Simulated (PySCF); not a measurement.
**HF/def2-SVP (density fitting with cc-pvdz-jkfit) run of Si2NH5ClF (SMILES F[SiH2]N[SiH2]Cl)**

What is the vertical singlet–triplet gap of Si2NH5ClF at HF/def2-SVP (density fitting with cc-pvdz-jkfit)? The job is set up through a Python script.

Program for the calculation: PySCF 2.14.0.

2 further runs of the same task are left out: 2 set aside as unsound or not needed.

## (1) The molecule

Si2NH5ClF has 10 atoms, charge 0, and is taken as a singlet. SMILES: `F[SiH2]N[SiH2]Cl`. The coordinates come from a PBE0-D4/def2-TZVP relaxation. This is one conformer, not always the lowest.

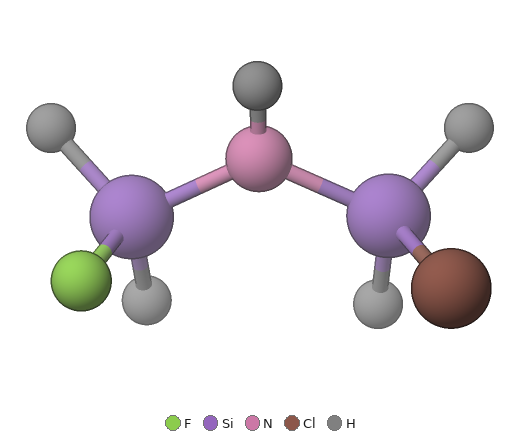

Viewed from a chosen angle; fluorine green, silicon purple, nitrogen pink, chlorine brown, hydrogen grey.

## (2) A single-point energy at HF/def2-SVP (density fitting with cc-pvdz-jkfit)

The input, job.py:

```python
from pyscf import gto, scf

mol = gto.Mole()
mol.atom = '''
F       -0.968900      -2.289200       0.635800
Si      -1.171300      -0.998400      -0.284500
N       -0.376500       0.382800       0.344600
Si       1.211300       0.939200       0.004800
Cl       2.592400       0.309400       1.394200
H       -0.579900      -1.302300      -1.604000
H       -2.628600      -0.748000      -0.325600
H       -0.850000       0.854700       1.104200
H        1.243800       2.417200       0.038000
H        1.610800       0.383600      -1.304500
'''
mol.max_memory = 1860
mol.basis = 'def2-svp'
mol.verbose = 3
mol.build()

myscf = scf.RHF(mol)
myscf = myscf.density_fit(auxbasis='cc-pvdz-jkfit')
myscf.conv_tol = 1e-10
myscf.kernel()
if not myscf.converged:
    myscf = myscf.newton().run(myscf.mo_coeff, myscf.mo_occ)

e_tot = myscf.e_tot
print('Final energy', e_tot)
```

On the command line:

```
$ OMP_NUM_THREADS=1 python job.py
```

Standard output:

```text
converged SCF energy = -1193.88664380409
Final energy -1193.8866438040857
```

Run time: 2 s. Hardware: 1 thread of Arm Neoverse V2, shared host; peak memory 0.16 GiB.

## (3) The triplet at the same level

The input, job.py:

```python
from pyscf import gto

mol = gto.Mole()
mol.atom = '''
F     -1.830956    -4.325961     1.201488
Si    -2.213436    -1.886703    -0.537627
N     -0.711482     0.723387     0.651200
Si     2.289025     1.774831     0.009071
Cl     4.898926     0.584681     2.634656
H     -1.095852    -2.460990    -3.031121
H     -4.967334    -1.413515    -0.615295
H     -1.606267     1.615149     2.086636
H      2.350441     4.567846     0.071810
H      3.043971     0.724899    -2.465148
'''
mol.max_memory = 1860
mol.unit = 'bohr'
mol.basis = 'def2-svp'
mol.verbose = 4
mol.spin = 2
mol.build()

mf = mol.UHF()
mf = mf.density_fit(auxbasis='cc-pvdz-jkfit')
mf.conv_tol = 1e-10
mf.kernel()
if not mf.converged:
    mf = mf.newton().run(mf.mo_coeff, mf.mo_occ)

e_final = mf.e_tot
print('Final energy', e_final)
```

On the command line:

```
$ OMP_NUM_THREADS=1 python job.py
```

Standard output:

```text
PySCF version 2.14.0

[INPUT] num. atoms = 10
[INPUT] num. electrons = 66
[INPUT] charge = 0
[INPUT] spin (= nelec alpha-beta = 2S) = 2
[INPUT] symmetry False subgroup None
[INPUT] Mole.unit = bohr
[INPUT] Symbol           X                Y                Z      unit          X                Y                Z       unit  Magmom
[INPUT]  1 F     -0.968900189397  -2.289199976529   0.635800068794 AA   -1.830956000000  -4.325961000000   1.201488000000 Bohr   0.0
[INPUT]  2 Si    -1.171299889030  -0.998400231374  -0.284499956375 AA   -2.213436000000  -1.886703000000  -0.537627000000 Bohr   0.0
[INPUT]  3 N     -0.376500060380   0.382799915076   0.344600199751 AA   -0.711482000000   0.723387000000   0.651200000000 Bohr   0.0
[INPUT]  4 Si     1.211299865226   0.939200118434   0.004800166480 AA    2.289025000000   1.774831000000   0.009071000000 Bohr   0.0
[INPUT]  5 Cl     2.592399997183   0.309399860858   1.394199913814 AA    4.898926000000   0.584681000000   2.634656000000 Bohr   0.0
[INPUT]  6 H     -0.579899904941  -1.302299824302  -1.604000156741 AA   -1.095852000000  -2.460990000000  -3.031121000000 Bohr   0.0
[INPUT]  7 H     -2.628599951828  -0.747999925294  -0.325600091993 AA   -4.967334000000  -1.413515000000  -0.615295000000 Bohr   0.0
[INPUT]  8 H     -0.849999891053   0.854700043040   1.104200218685 AA   -1.606267000000   1.615149000000   2.086636000000 Bohr   0.0
[INPUT]  9 H      1.243799812812   2.417200006192   0.038000215516 AA    2.350441000000   4.567846000000   0.071810000000 Bohr   0.0
[INPUT] 10 H      1.610800083901   0.383600031019  -1.304500143145 AA    3.043971000000   0.724899000000  -2.465148000000 Bohr   0.0

nuclear repulsion = 358.503059248755
number of shells = 51
number of NR pGTOs = 191
number of NR cGTOs = 107
basis = def2-svp
ecp = {}

******** <class 'pyscf.df.df_jk.DFUHF'> ********
method = DFUHF
initial guess = minao
damping factor = 0
level_shift factor = 0
DIIS = <class 'pyscf.scf.diis.CDIIS'>
diis_start_cycle = 1
diis_space = 8
diis_damp = 0
SCF conv_tol = 1e-10
SCF conv_tol_grad = None
SCF max_cycles = 50
direct_scf = False
number electrons alpha = 34  beta = 32
Set gradient conv threshold to 1e-05
******** <class 'pyscf.df.df.DF'> ********
auxbasis = cc-pvdz-jkfit
init E= -1194.06268499995
[... the frontier-level lines of each cycle are left out ...]


cycle= 1 E= -1193.47906408305  delta_E= 0.584  |g|= 0.449  |ddm|= 3.91


cycle= 2 E= -1193.57984956132  delta_E= -0.101  |g|= 0.257  |ddm|= 1.02
cycle= 3 E= -1193.61151140027  delta_E= -0.0317  |g|= 0.0587  |ddm|= 0.403
cycle= 4 E= -1193.61776272132  delta_E= -0.00625  |g|= 0.0236  |ddm|= 0.346
cycle= 5 E= -1193.61955680376  delta_E= -0.00179  |g|= 0.0137  |ddm|= 0.245
cycle= 6 E= -1193.62050464113  delta_E= -0.000948  |g|= 0.00908  |ddm|= 0.246
cycle= 7 E= -1193.62101012115  delta_E= -0.000505  |g|= 0.00524  |ddm|= 0.231
cycle= 8 E= -1193.62123325094  delta_E= -0.000223  |g|= 0.00247  |ddm|= 0.206
cycle= 9 E= -1193.62127247299  delta_E= -3.92e-05  |g|= 0.00132  |ddm|= 0.0827
cycle= 10 E= -1193.62128202611  delta_E= -9.55e-06  |g|= 0.000631  |ddm|= 0.0414
cycle= 11 E= -1193.62128447483  delta_E= -2.45e-06  |g|= 0.000296  |ddm|= 0.0183
cycle= 12 E= -1193.6212851201  delta_E= -6.45e-07  |g|= 0.000169  |ddm|= 0.00876
cycle= 13 E= -1193.62128538201  delta_E= -2.62e-07  |g|= 9.55e-05  |ddm|= 0.00617
cycle= 14 E= -1193.62128546844  delta_E= -8.64e-08  |g|= 5.03e-05  |ddm|= 0.00406
cycle= 15 E= -1193.62128548733  delta_E= -1.89e-08  |g|= 2.33e-05  |ddm|= 0.00202
cycle= 16 E= -1193.62128549034  delta_E= -3.01e-09  |g|= 1.07e-05  |ddm|= 0.00072
cycle= 17 E= -1193.62128549097  delta_E= -6.31e-10  |g|= 5.38e-06  |ddm|= 0.000281
cycle= 18 E= -1193.62128549111  delta_E= -1.44e-10  |g|= 3.26e-06  |ddm|= 0.000106
cycle= 19 E= -1193.62128549118  delta_E= -7.05e-11  |g|= 1.82e-06  |ddm|= 8.05e-05
Extra cycle  E= -1193.62128549119  delta_E= -1.05e-11  |g|= 1.35e-06  |ddm|= 2.03e-05
converged SCF energy = -1193.62128549119  <S^2> = 2.0087635  2S+1 = 3.0058367
Final energy -1193.6212854911932
```

Wall time 5.4 s (1 thread of Arm Neoverse V2, shared host); peak memory 0.18 GiB.

## (4) What came out

Level: HF/def2-SVP (density fitting with cc-pvdz-jkfit).

| quantity | value |
| --- | --- |
| singlet: total energy | -1193.88664 Eh |
| singlet: dipole moment | 2.87 D |
| singlet: HOMO energy | -11.98 eV |
| singlet: LUMO energy | 3.97 eV |
| singlet: HOMO–LUMO gap | 15.94 eV |
| triplet: total energy | -1193.62129 Eh |
| triplet: dipole moment | 3.49 D |
| triplet: HOMO energy (highest over α and β) | -3.06 eV |
| triplet: LUMO energy (lowest over α and β) | -1.57 eV |
| triplet: ⟨S²⟩ | 2.009 |
| vertical energy of the triplet above the singlet | 7.221 eV |

At this shape the triplet lies 7.22 eV (697 kJ/mol) above the singlet. Mulliken charges (triplet) run from -0.45 on F1 to +0.94 on Si2; they depend strongly on the basis.
